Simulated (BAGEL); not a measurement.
# singlet SF+: a chain of runs

Aim: the energy (singlet SF+, HF/cc-pV(D+d)Z), then the energy (doublet SF, MRCI(3,3)/cc-pV(D+d)Z) of FS. 

Program for the calculation: BAGEL 1.2.2.

4 further runs of the same task are left out: 2 that didn't finish, 2 set aside as unsound or not needed.

### Step 1. The molecule

SF+: 2 atoms, total charge +1, spin state singlet. SMILES of the parent species: `F[S]`. The shape is that of a GFN2-xTB optimisation. That shape belongs to the parent species and isn't relaxed for this state.

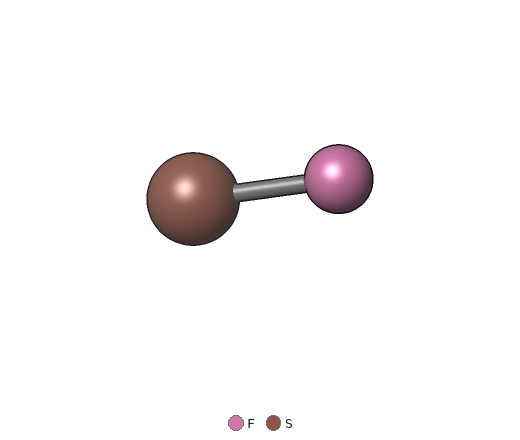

Viewed from a chosen angle; fluorine pink, sulfur brown.

### Step 2. The energy at HF/cc-pV(D+d)Z (density fitting with cc-pvdz-jkfit) (run 1)

File job.json:

```json
{ "bagel" : [

{
  "title" : "molecule",
  "basis" : "cc-pv_d+d_z.json",
  "df_basis" : "cc-pvdz-jkfit",
  "geometry" : [
    { "atom" : "F", "xyz" : [     0.00000000,     0.00000000,     0.00000000 ] },
    { "atom" : "S", "xyz" : [     0.00000000,     0.00000000,     3.07369623 ] }
  ]
},

{
  "title" : "hf",
  "charge" : 1
},

{
  "title" : "print",
  "file" : "orbitals.molden",
  "orbitals" : true
}

]}
```

The basis set cc-pV(D+d)Z is read from a file made from the Basis Set Exchange's data (not shown).

The run is started by

```console
$ BAGEL_NUM_THREADS=1 BAGEL job.json > job.out
```

The program printed:

```text
* using 1 threads per process

  ===============================================================
  ===============================================================

  *** Geometry ***

  { "atom" : "F", "xyz" : [      0.000000,      0.000000,      0.000000 ] },
  { "atom" : "S", "xyz" : [      0.000000,      0.000000,      3.073696 ] },

  Number of auxiliary basis functions:      182

  Since a DF basis is specified, we compute 2- and 3-index integrals:
    o Being stored without compression. Storage requirement is 0.002 GB

  Number of basis functions:       37
  Number of electrons      :       25

    * METHOD: MOLECULE                             0.02

  *** RHF ***

  === Nuclear Repulsion ===
    46.8491318675

      * DIIS with orbital gradients will be used.

  === RHF iteration (cc-pv_d+d_z.json) ===
      0       -496.33098483          0.02750019           0.00
      1       -496.37565182          0.02711779           0.00
      2       -496.47341807          0.00183490           0.00
      3       -496.47431587          0.00082674           0.00
      4       -496.47454021          0.00032446           0.00
      5       -496.47460161          0.00011881           0.00
      6       -496.47460922          0.00001308           0.00
      7       -496.47460929          0.00000211           0.00
      8       -496.47460929          0.00000030           0.00
      9       -496.47460929          0.00000007           0.00
     10       -496.47460929          0.00000002           0.00
     11       -496.47460929          0.00000001           0.00
    * SCF iteration converged.

    * Permanent dipole moment:
           (   -0.000000,    -0.000000,    -1.333120) a.u.

    * METHOD: HF                                   0.07

    * METHOD: PRINT                                0.00

  ===============================================================
```

Run time: 0.24 s. Hardware: 1 thread of Arm Neoverse V1, shared host.

### Step 3. Doublet neutral SF: a single-point energy at MRCI(3,3)/cc-pV(D+d)Z (density fitting with cc-pvdz-jkfit) (run 2)

File input.json:

```json
{ "bagel" : [

{
  "title" : "molecule",
  "basis" : "cc-pv_d+d_z.json",
  "df_basis" : "cc-pvdz-jkfit",
  "geometry" : [
    { "atom" : "F", "xyz" : [  0.00000000,  0.00000000,  0.00000000 ] },
    { "atom" : "S", "xyz" : [  0.00000000,  0.00000000,  3.07369623 ] }
  ]
},
{ "title" : "hf", "charge" : 1 },
{ "title" : "casscf", "nstate" : 1, "nact" : 3, "nclosed" : 11, "nspin" : 1, "active" : [7, 13, 14], "maxiter" : 200, "natocc" : "true" },
{ "title" : "print", "file" : "orbitals.molden", "orbitals" : "true" },
{ "title" : "smith", "method" : "mrci", "ncore" : 6 }

]}
```

The basis set cc-pV(D+d)Z is read from a file made from the Basis Set Exchange's data (not shown).

The run is started by

```console
$ BAGEL_NUM_THREADS=1 BAGEL input.json > input.out
```

The program printed:

```text
* using 1 threads per process

  ===============================================================
  ===============================================================

  *** Geometry ***

  { "atom" : "F", "xyz" : [      0.000000,      0.000000,      0.000000 ] },
  { "atom" : "S", "xyz" : [      0.000000,      0.000000,      3.073696 ] },

  Number of auxiliary basis functions:      182

  Since a DF basis is specified, we compute 2- and 3-index integrals:
    o Being stored without compression. Storage requirement is 0.002 GB

  Number of basis functions:       37
  Number of electrons      :       25

    * METHOD: MOLECULE                             0.02

  *** RHF ***

  === Nuclear Repulsion ===
    46.8491318675

      * DIIS with orbital gradients will be used.

  === RHF iteration (cc-pv_d+d_z.json) ===
      0       -496.33098483          0.02750019           0.00
      1       -496.37565182          0.02711779           0.00
      2       -496.47341807          0.00183490           0.00
      3       -496.47431587          0.00082674           0.00
      4       -496.47454021          0.00032446           0.00
      5       -496.47460161          0.00011881           0.00
      6       -496.47460922          0.00001308           0.00
      7       -496.47460929          0.00000211           0.00
      8       -496.47460929          0.00000030           0.00
      9       -496.47460929          0.00000007           0.00
     10       -496.47460929          0.00000002           0.00
     11       -496.47460929          0.00000001           0.00
    * SCF iteration converged.

    * Permanent dipole moment:
           (   -0.000000,    -0.000000,    -1.333120) a.u.

    * METHOD: HF                                   0.07

  ---------------------------
      CASSCF calculation
  ---------------------------

    ==== Active orbitals : =====
         Orbital 7
         Orbital 13
         Orbital 14
    ============================

    * nstate   :      1
    * nclosed  :     11
    * nact     :      3
    * nvirt    :     23
  === CASSCF iteration (cc-pv_d+d_z.json) ===

    * Using the second-order algorithm

      0  0      -496.87868035     2.97e-02      0.00

      1  0      -496.90773047     1.01e-03      0.03

      2  0      -496.92304136     2.21e-03      0.02

      3  0      -496.93050425     1.41e-03      0.02

      4  0      -496.93245415     1.20e-03      0.02

      5  0      -496.93278364     8.23e-04      0.02

      6  0      -496.93283067     4.42e-04      0.02

      7  0      -496.93283969     2.16e-04      0.03

      8  0      -496.93284161     1.02e-04      0.02

      9  0      -496.93284202     4.75e-05      0.03

     10  0      -496.93284211     2.21e-05      0.02

     11  0      -496.93284213     1.02e-05      0.03

     12  0      -496.93284213     4.75e-06      0.02

     13  0      -496.93284213     2.20e-06      0.03

     14  0      -496.93284213     1.02e-06      0.02

     15  0      -496.93284213     4.73e-07      0.02

     16  0      -496.93284213     2.19e-07      0.02

     17  0      -496.93284213     1.02e-07      0.02

     18  0      -496.93284213     4.71e-08      0.02

     19  0      -496.93284213     2.18e-08      0.02

     20  0      -496.93284213     1.01e-08      0.02

     21  0      -496.93284213     4.68e-09      0.02

    * Second-order optimization converged. *

     guess   0:   closed 1..                  open .1.

  === FCI iteration ===

      0  0      -496.90576714     7.06e-02      0.00
      1  0      -496.93261743     4.97e-03      0.00
      2  0      -496.93284020     3.74e-04      0.00
      3  0 *    -496.93284213     8.99e-16      0.00

     * ci vector, state   0, <S^2> = 0.7500
       2a.    -0.9918345544
       .a2    -0.1260836218

    * METHOD: CASSCF                               0.50

    * METHOD: PRINT                                0.00

  === SMITH program ===

    * freezing 6 orbitals
    * XMS rotation is only appropriate for CASPT2, and will not be used with mrci

    * Approximate memory requirement for SMITH calulation per MPI process:
      o Storage requirement for T-amplitude, lambda, and residual is 0.00 GB
      o Storage requirement for MO integrals is 0.00 GB
    * Calculating and saving rdm4

    * Zeroth order energy : state  0       -1.7426135170

      ---- iteration ----

        0   0  -497.19655640     0.02947124      0.07
        1   0  -497.20560208     0.01134989      0.07
        2   0  -497.20740508     0.00501502      0.07
        3   0  -497.20773844     0.00176368      0.07
        4   0  -497.20778251     0.00073407      0.07
        5   0  -497.20779013     0.00025696      0.09
        6   0  -497.20779132     0.00011791      0.07
        7   0  -497.20779153     0.00005433      0.07
        8   0  -497.20779158     0.00002343      0.07
    ** throwing out 1 trial vectors **
        9   0  -497.20779159     0.00001033      0.07
    ** throwing out 1 trial vectors **
       10   0  -497.20779159     0.00000384      0.07
    ** throwing out 1 trial vectors **
       11   0  -497.20779159     0.00000114      0.07
    ** throwing out 1 trial vectors **
       12   0  -497.20779159     0.00000037      0.07

      -------------------

        0   0  -497.23130349     0.00000000      0.00

    * METHOD: SMITH                                0.97

  ===============================================================
```

Run time: 1.7 s. Hardware: 1 thread of Arm Neoverse V1, shared host.

### Step 4. Summary of results

| quantity | value |
| --- | --- |
| run 1, HF/cc-pV(D+d)Z: total energy | -496.47461 Eh |
| run 1, HF/cc-pV(D+d)Z: HOMO energy | -20.62 eV |
| run 1, HF/cc-pV(D+d)Z: LUMO energy | -10.97 eV |
| run 1, HF/cc-pV(D+d)Z: HOMO–LUMO gap | 9.65 eV |
| doublet neutral SF: total energy | -497.20779 Eh |

With the Davidson correction the energy (doublet neutral SF) is -497.23130 Eh.
